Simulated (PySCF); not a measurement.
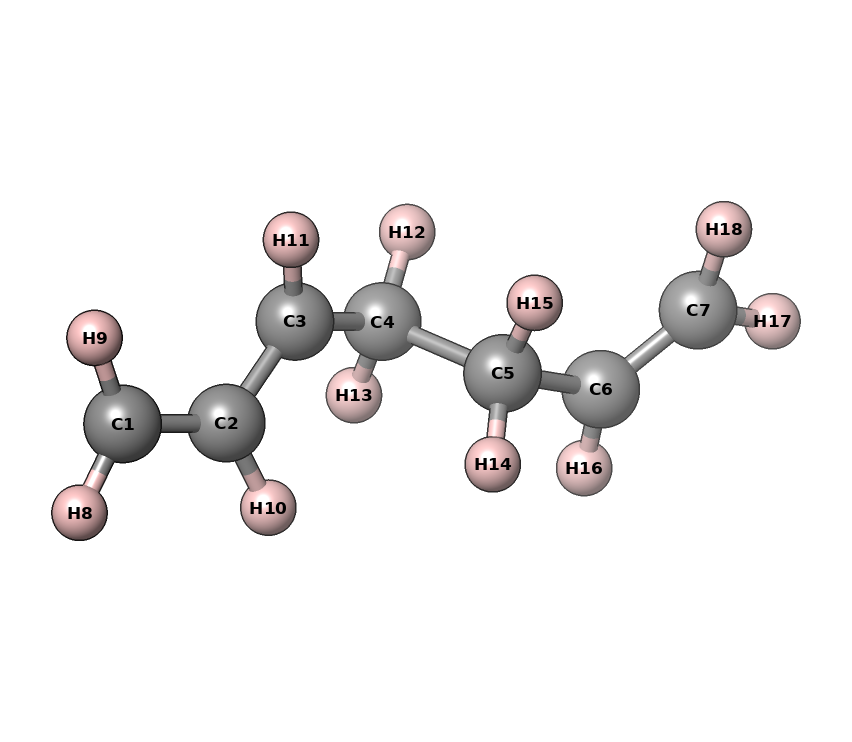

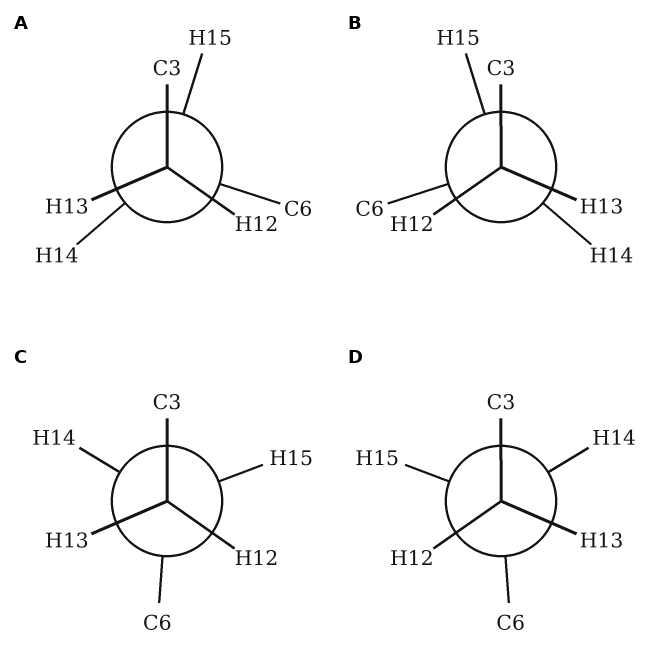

Atoms fade into the background with distance from the viewer. Bonds that would overlap in a projection are set slightly apart. The species has charge +1 and is a spin singlet. Geometry: a frame of a GFN2-xTB molecular-dynamics simulation, not a minimum.

### Which Newman projection shows the view along C4–C5, with C4 in front?

D. The torsion angle C3–C4–C5–C6 is 176°, antiperiplanar (anti).

The PBE0/pcSseg-1 NMR shielding run behind this (18 atoms in its input) took 60 s (wall time) on one thread (processor not recorded).
